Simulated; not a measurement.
C2H6GeO

```yaml
atoms:
  - { symbol: C, position_ang: [-0.3890, 1.0966, -0.9387] }
  - { symbol: C, position_ang: [-0.2532, -0.3696, -0.6421] }
  - { symbol: O, position_ang: [-0.5708, -1.2229, -1.4276] }
  - { symbol: Ge, position_ang: [0.4949, -0.8955, 1.1582] }
  - { symbol: H, position_ang: [0.5894, 1.5802, -0.8569] }
  - { symbol: H, position_ang: [-1.0346, 1.5642, -0.1888] }
  - { symbol: H, position_ang: [-0.8013, 1.2498, -1.9366] }
  - { symbol: H, position_ang: [0.5572, -2.4240, 1.2268] }
  - { symbol: H, position_ang: [-0.4082, -0.3411, 2.2747] }
  - { symbol: H, position_ang: [1.8988, -0.2891, 1.3338] }
```

Geometry: PBE0-D4/def2-TZVP.

Theory: RKS PBE0-D4/def2-TZVPP.

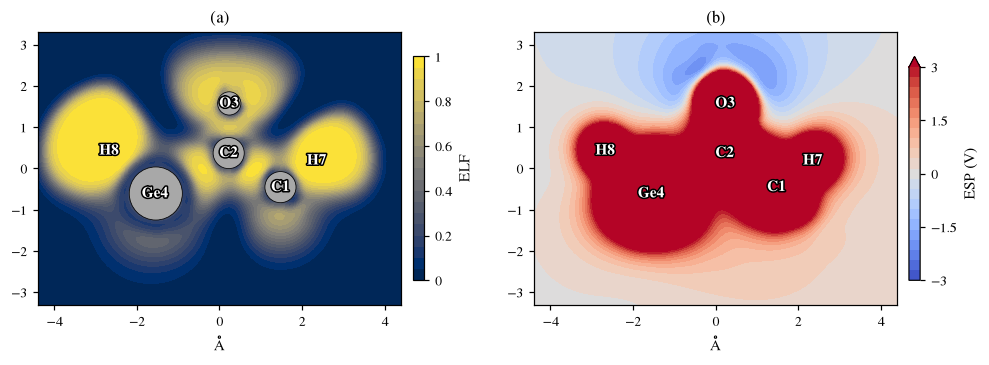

Figure 1. (a) electron localisation function; (b) electrostatic potential on the plane of atoms C2, Ge4 and H8. Grey discs cover the atomic cores in the ELF map.

Read the bonding off the picture.

Answer.
- The plane passes through C, O, Ge and H nuclei.
- C–O (1.20 Å): the ELF peaks at about 0.85 between the atoms; a multiple bond.
- C–C (1.50 Å): the ELF peaks at about 0.95 between the atoms, as expected for localised, covalent bonding.
- C–Ge (2.02 Å): the ELF peaks at about 0.95 in the valence shell of C, 0.7 Å from its nucleus, and is about 0.75 at the midpoint.
- C–H (1.09 Å): the ELF climbs to about 1 towards the hydrogen, as it does in any bond to H; a covalent bond by its length.
- Ge–H (1.53 Å): the ELF climbs to about 1 towards the hydrogen.
- The ELF also peaks beside O3, away from the bonds: lone-pair regions.
- In this plane, outside the dense part of the molecule, the potential is most negative (−2.1 V) near O3.

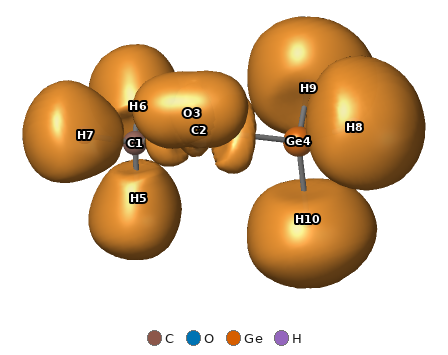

Figure 2. Isosurface of the ELF at 0.75 (orange), seen from one side. Core shells and regions of very low density are left out.

Identify the bonds, lone pairs and shells in this picture.

Answer. The ELF exceeds this value in one region between bonded C–C atoms (shared pairs), six regions around hydrogen nuclei, one lobe of the valence shell of C pointing towards Ge (polar bonds) and one region on O in which the atom's valence shell and bonds are merged.

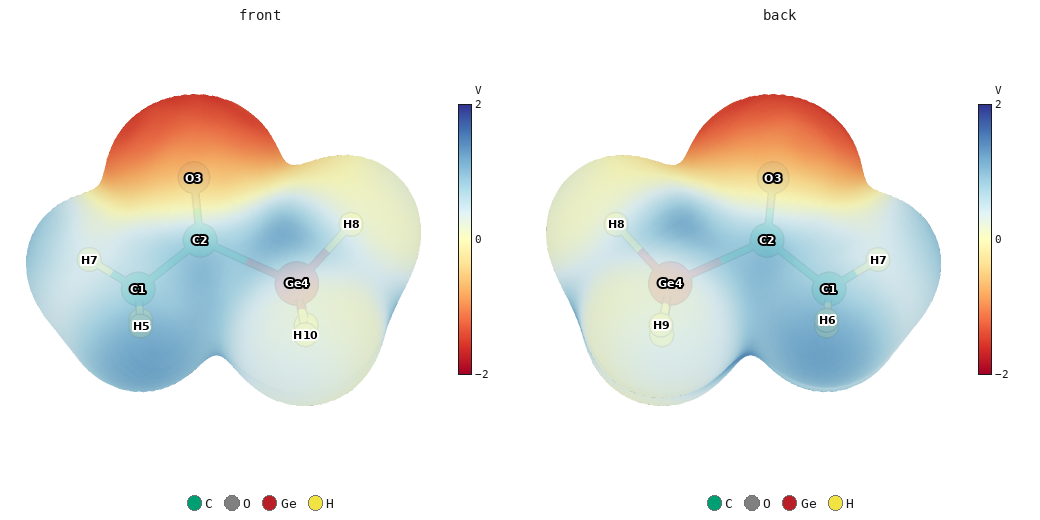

Figure 3. The molecular electrostatic potential painted on the density surface at 0.002 e/bohr³, seen from the front and from behind; red is negative and blue positive.

Which sites attract a positive test charge, and which a negative one?

Answer. A positive charge is drawn to the negative regions and a negative charge to the positive ones. The most negative region (about −1.5 V) lies over O3, the most positive (about +1.3 V) over Ge4. O3 is a likely acceptor of a hydrogen bond.

Run time: the PBE0-D4/def2-TZVPP single point behind this (10 atoms in its input) took 2.3 s (wall time) on 4 threads of Arm Neoverse V2. Launch command: `dft run in.yaml --threads 4 --pin off --events-out ev --progress --plain --max-ram 10444MiB`. The host was shared, and the program was a development build.
